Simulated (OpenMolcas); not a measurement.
# A workflow on SiCNF2 (SMILES N#C[Si](F)F), part 3 of 4

OpenMolcas 26.06. The steps go on from the part before.

### Step 5. The energy along one coordinate at SC-NEVPT2(3,3)/ANO-R1 (sfX2C, RICD fitting, pt2 variant SC-NEVPT2) (run 4)

step4.inp reads:

```
* CF2NSi NEVPT2
>>> EXPORT MOLCAS_PRINT=2
>>> COPY $CurrDir/step2.RasOrb $Project.RasOrb
>>> ForEach K in (1, 2, 3, 4, 5, 6, 7, 8, 9)
&GATEWAY
Coord=$CurrDir/point$K.xyz
Basis=ANO-R1
Group=NoSym
RICD
&SEWARD
&RASSCF
FileOrb=$Project.RasOrb
Spin=2
Nactel=3 0 0
Inactive=21
Ras2=3
OrbListing=Nothing
&CASPT2
SC-NEVPT2
Frozen=9
>>> EndDo
```

Command:

```
$ export MOLCAS_MEM=1860
$ pymolcas step4.inp > step4.log
```

The program printed:

```text
--- Start Module: gateway ---

                                              &GATEWAY

                       available to each process: 1.9 GB of memory, 1 thread

++    Symmetry information:
      ---------------------

                    Character Table for C1

                             E
                    a        1  x, y, xy, Rz, z, xz, Ry, yz, Rx, I
--

++    Basis set information:
      ----------------------

      Basis set label: N.ANO-R...3S2P1D.

      Electronic valence basis set:
      ------------------
      Associated Effective Charge   7.000000 au
      Associated Actual Charge      7.000000 au
      Nuclear Model: Finite nucleus - Gaussian distribution
        Gaussian exponent, Xi/bohr**(-2):  6.28656E+08

      Shell  nPrim  nBasis  Cartesian Spherical Contaminant
         s      13       3        X
         p       8       2        X
         d       4       1                 X

      Basis set label: C.ANO-R...3S2P1D.

      Electronic valence basis set:
      ------------------
      Associated Effective Charge   6.000000 au
      Associated Actual Charge      6.000000 au
      Nuclear Model: Finite nucleus - Gaussian distribution
        Gaussian exponent, Xi/bohr**(-2):  6.80775E+08

      Shell  nPrim  nBasis  Cartesian Spherical Contaminant
         s      12       3        X
         p       7       2        X
         d       3       1                 X

      Basis set label: SI.ANO-R...4S3P1D.

      Electronic valence basis set:
      ------------------
      Associated Effective Charge  14.000000 au
      Associated Actual Charge     14.000000 au
      Nuclear Model: Finite nucleus - Gaussian distribution
        Gaussian exponent, Xi/bohr**(-2):  4.34677E+08

      Shell  nPrim  nBasis  Cartesian Spherical Contaminant
         s      16       4        X
         p      11       3        X
         d       7       1                 X

      Basis set label: F.ANO-R...3S2P1D.

      Electronic valence basis set:
      ------------------
      Associated Effective Charge   9.000000 au
      Associated Actual Charge      9.000000 au
      Nuclear Model: Finite nucleus - Gaussian distribution
        Gaussian exponent, Xi/bohr**(-2):  5.35469E+08

      Shell  nPrim  nBasis  Cartesian Spherical Contaminant
         s      13       3        X
         p       8       2        X
         d       4       1                 X
--

++    Molecular structure info:
      -------------------------

                    ************************************************
                    **** Cartesian Coordinates / bohr, angstrom ****
                    ************************************************

     Center  Label                x              y              z                     x              y              z
        1      N1               2.518500      -1.938723       2.317777              1.332733      -1.025928       1.226515
        2      C2               1.227628      -0.923184       0.887633              0.649633      -0.488528       0.469715
        3      SI3             -0.364339       0.404590      -1.461703             -0.192800       0.214100      -0.773500
        4      F4              -3.128631      -0.722631      -1.431468             -1.655600      -0.382400      -0.757500
        5      F5              -0.511927       3.335178      -0.911415             -0.270900       1.764900      -0.482300

                    ***************************************
                    *    InterNuclear Distances / bohr    *
                    ***************************************

               1 N1            2 C2            3 SI3           4 F4            5 F5
    1 N1       0.000000
    2 C2       2.177839        0.000000
    3 SI3      5.299656        3.133165        0.000000
    4 F4       6.886640        4.939174        2.985440        0.000000
    5 F5       6.886596        4.939258        2.985455        4.856275        0.000000

                    *******************************************
                    *    InterNuclear Distances / angstrom    *
                    *******************************************

               1 N1            2 C2            3 SI3           4 F4            5 F5
    1 N1       0.000000
    2 C2       1.152463        0.000000
    3 SI3      2.804457        1.658000        0.000000
    4 F4       3.644253        2.613698        1.579827        0.000000
    5 F5       3.644229        2.613743        1.579835        2.569830        0.000000

                    **************************************
                    *    Valence Bond Angles / degree    *
                    **************************************
                          Atom centers                 Phi
                      4 F4       3 SI3      5 F5       108.84
--

            Nuclear Potential Energy            205.83797189 au

--- Stop Module: gateway /rc=_RC_ALL_IS_WELL_ ---

--- Start Module: seward ---

                                              &SEWARD

                       available to each process: 1.9 GB of memory, 1 thread

[... 115 lines left out ...]
                                         RASSCF iterations: Energy and convergence statistics
[... 22 lines left out ...]
      conf/sym  111     Coeff  Weight
[... 24 lines left out ...]
      Final state energy(ies):
[... 104 lines left out ...]
      Spin density orbitals for root   1 are written to the SPDORB.1 file
[... 93 lines left out ...]
      Reference energy:        -581.1404743641
[... 16 lines left out ...]
      Total energy:            -581.8428093274
[... 278 lines left out ...]
      Convergence after 16 iterations
[... 16 lines left out ...]
      Natural orbitals and occupation numbers for root  1
[... 23 lines left out ...]
::    RASSCF root number  1 Total energy:   -581.16031423
[... 114 lines left out ...]
 ###    WARNING: User changed nr of frozen orbitals.                         ###
[... 84 lines left out ...]
      Total energy:            -581.8631166618
[... 15 lines left out ...]
      Reference weight:           0.83085
[... 284 lines left out ...]
      Note: transformation to natural orbitals
[... 12 lines left out ...]
      *                                                    Final results                                                     *
[... 20 lines left out ...]
      Von Neumann Entropy (Root   1) =  0.70695
[... 159 lines left out ...]
      Imaginary shift                            0.00
[... 40 lines left out ...]
      Reference weight:           0.82877
[... 27 lines left out ...]
::    SC-NEVPT2 Root  1     Total energy:   -581.85488040
[... 273 lines left out ...]
      printout of CI-coefficients larger than  0.05 for root  1
[... 12 lines left out ...]
++    Final optimization conditions:
[... 46 lines left out ...]
      Dipole Moment (debye):
[... 148 lines left out ...]
 Compute H0 matrices for state    1
[... 29 lines left out ...]
  FINAL SC-NEVPT2 RESULT:
[... 205 lines left out ...]
      Nuclear repulsion energy =  181.54388658
[... 89 lines left out ...]
      energy=    -581.061959
[... 15 lines left out ...]
      RASSCF energy for state  1                   -581.06195943
[... 113 lines left out ...]
      Natural orbitals for root   1 are written to the RASORB.1 file
[... 92 lines left out ...]
  FINAL PC-NEVPT2 RESULT:
[... 15 lines left out ...]
      Reference energy:        -581.0619594262
[... 271 lines left out ...]
                                         RASSCF iterations: Energy and convergence statistics
[... 22 lines left out ...]
      conf/sym  111     Coeff  Weight
[... 26 lines left out ...]
      Final state energy(ies):
[... 104 lines left out ...]
      Spin density orbitals for root   1 are written to the SPDORB.1 file
[... 93 lines left out ...]
      Reference energy:        -581.0397353034
[... 16 lines left out ...]
      Total energy:            -581.7434577332
[... 278 lines left out ...]
      Convergence after 19 iterations
[... 18 lines left out ...]
      Natural orbitals and occupation numbers for root  1
[... 23 lines left out ...]
::    RASSCF root number  1 Total energy:   -581.04041453
[... 113 lines left out ...]
 ###    WARNING: User changed nr of frozen orbitals.                         ###
[... 84 lines left out ...]
      Total energy:            -581.7397960992
[... 15 lines left out ...]
      Reference weight:           0.82291
[... 284 lines left out ...]
      Note: transformation to natural orbitals
[... 14 lines left out ...]
      *                                                    Final results                                                     *
[... 20 lines left out ...]
      Von Neumann Entropy (Root   1) =  0.74586
[... 158 lines left out ...]
      Imaginary shift                            0.00
[... 40 lines left out ...]
      Reference weight:           0.82186
[... 27 lines left out ...]
::    SC-NEVPT2 Root  1     Total energy:   -581.73734600
[... 273 lines left out ...]
      printout of CI-coefficients larger than  0.05 for root  1
[... 14 lines left out ...]
++    Final optimization conditions:
[... 46 lines left out ...]
      Dipole Moment (debye):
[... 11 lines left out ...]
      Mulliken spin population analysis for root number:  1
      ---------------------------------------------------

++    Molecular charges:
      ------------------

      Mulliken spin population per centre
      ---------------------------

                N1      C2      SI3     F4      F5
      Total   -0.0514  1.0513  0.0001  0.0000  0.0000

      Total electronic spin=    1.000000
--

      LoProp population analysis for root number:  1
      -----------------------------------------------

++    LoProp analysis:
      ----------------

++    Static properties:
      ------------------

      LoProp Charges per center

                   N1       C2       SI3      F4       F5
      Nuclear      7.0000   6.0000  14.0000   9.0000   9.0000
      Electronic  -7.1106  -5.8895 -13.0849  -9.4575  -9.4575

      Total       -0.1106   0.1105   0.9151  -0.4575  -0.4575
--

      Natural Bond Order analysis for root number:  1

++    Natural Bond Order analysis
      ---------------------------
      Based on LoProp computed density
      -------------------------------------------------------------------------------------
      Atom A       Atom B       Bond Order
      -------------------------------------------------------------------------------------
      NBO located      0.998 non-bonded electrons on atom N1
      NBO located      0.994 non-bonded electrons on atom C2
      NBO located      1.000 non-bonded electrons on atom SI3
      NBO located      0.995 non-bonded electrons on atom SI3
      NBO located      1.000 non-bonded electrons on atom SI3
      NBO located      0.998 non-bonded electrons on atom SI3
      NBO located      0.997 non-bonded electrons on atom SI3
      NBO located      1.000 non-bonded electrons on atom F4
      NBO located      1.001 non-bonded electrons on atom F4
      NBO located      1.000 non-bonded electrons on atom F5
      NBO located      1.001 non-bonded electrons on atom F5
      NBO located      1.007 non-bonded electrons on atom F5
      The remaining   12.269 electrons are to be considered as diffuse
--

--

      Average orbitals are written to the RASORB file
      Natural orbitals for root   1 are written to the RASORB.1 file
      Spin density orbitals for root   1 are written to the SPDORB.1 file

--- Stop Module: rasscf /rc=_RC_ALL_IS_WELL_ ---
--- Module rasscf spent 1 second ---

--- Start Module: caspt2 ---

                                              &CASPT2

                       available to each process: 1.9 GB of memory, 1 thread

 ###############################################################################
 ###    WARNING: User changed nr of frozen orbitals.                         ###
 ###############################################################################

++    Wave function specifications:
      -----------------------------

      Number of closed shell electrons          24
      Number of electrons in active shells       3
      Max number of holes in RAS1 space          0
      Max number of electrons in RAS3 space      0
      Number of inactive orbitals               12
      Number of active orbitals                  3
      Number of secondary orbitals              50
      Spin quantum number                      0.5
      State symmetry                             1
      Number of CSFs                             8
      Number of CASSCF root(s) available         1
      NEVPT2 state passed to geometry opt.       1
      A file JOBMIX will be created
      This is a CASSCF or RASSCF reference function
--

++    Orbital specifications:
      -----------------------

      Symmetry species                           1
                                                 a
      Frozen orbitals                            9
      Inactive orbitals                         12
      Active orbitals                            3
      Secondary orbitals                        50
      Deleted orbitals                           0
      Number of basis functions                 74
--

++    NEVPT2 specifications:
      ----------------------

      Type of calculation                        SS-NEVPT2
      Internal contraction for energies          partially and strongly contracted
                                                 (PC-NEVPT2 and SC-NEVPT2)
      Denominator threshold for SC-NEVPT2        1.00E-09
      Fock operator                              state-specific
      0th-order Hamiltonian                      DYALL
      IPEA shift                                 0.00
      Real shift                                 0.00
      Imaginary shift                            0.00
      The input orbitals will be transformed to quasi-canonical
--

--------------------------------------------------------------------------------
 Estimated memory requirements:
  POLY3 :                   250248
  RHS:                      465800
  SIGMA :                   448900
  PRPCTL:                        0
 Available workspace:    232486838

++ NEVPT2 computation for group   1

********************************************************************************
 Multi-State initialization phase begins for group   1
--------------------------------------------------------------------------------
********************************************************************************
 Compute H0 matrices for state    1
--------------------------------------------------------------------------------
--------------------------------------------------------------------------------
 H0 matrices have been computed.

********************************************************************************
  NEVPT2 EQUATION SOLUTION
--------------------------------------------------------------------------------

  Total nr of NEVPT2 parameters:
   Before reduction:      316365
   After  reduction:      309990

 Variance of |WF0>:       3.0538416173
-----------------------------------------------------------------------------------------------------------------------------

  FINAL PC-NEVPT2 RESULT:

      Reference energy:        -581.0407424228
      E2 (Non-variational):      -0.6968149747
      E2 (Variational):          -0.6968149747
      Total energy:            -581.7375573976
      Residual norm:              0.0000000000
      Reference weight:           0.82207

      Contributions to the PC-NEVPT2 correlation energy
      Active & Virtual Only:         -0.0137435409
      One Inactive Excited:          -0.1119060442
      Two Inactive Excited:          -0.5711653896

  FINAL SC-NEVPT2 RESULT:

      Reference energy:        -581.0407424228
      E2 (Non-variational):      -0.6959313177
      E2 (Variational):          -0.6959313177
      Total energy:            -581.7366737405
      Residual norm:              0.0000000000
      Reference weight:           0.82358

      Contributions to the SC-NEVPT2 correlation energy
      Active & Virtual only:         -0.0136996838
      One Inactive Excited:          -0.1110679426
      Two Inactive Excited:          -0.5711636913

   (Skip denominator check etc. with SC-NEVPT2 wavefunction)

   (Skipping property calculation,
    use PROP keyword to activate)
--

  Total SC-NEVPT2 energies:
::    SC-NEVPT2 Root  1     Total energy:   -581.73667374

  A NEW JOBIPH FILE NAMED 'JOBMIX' IS PREPARED.
********************************************************************************
--- Stop Module: caspt2 /rc=_RC_ALL_IS_WELL_ ---

>>> END FOREACH

.##################.
.# Happy landing! #.
.##################.

    Timing: Wall=38.51 User=34.38 System=3.92
```

Wall time 39 s (1 thread of Intel Xeon 6975P-C (Granite Rapids), shared host); peak memory 0.085 GiB.

The scan, from its lowest point:

| Si3–C2 (Å) | energy (kJ/mol) |
| --- | --- |
| 1.658 | 52.5 |
| 1.842 | 0.0 |
| 2.026 | 20.8 |
| 2.302 | 102.6 |
| 2.671 | 223.0 |
| 3.131 | 313.4 |
| 3.684 | 325.4 |
| 4.420 | 329.4 |
| 5.525 | 331.2 |

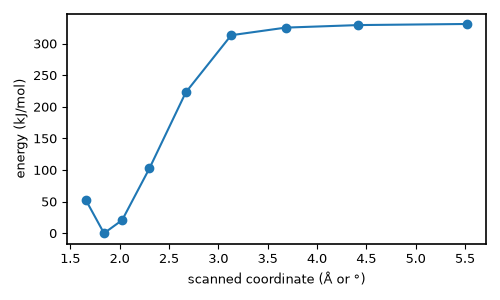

Energy along the scan.

(Continued in part 4 of 4.)
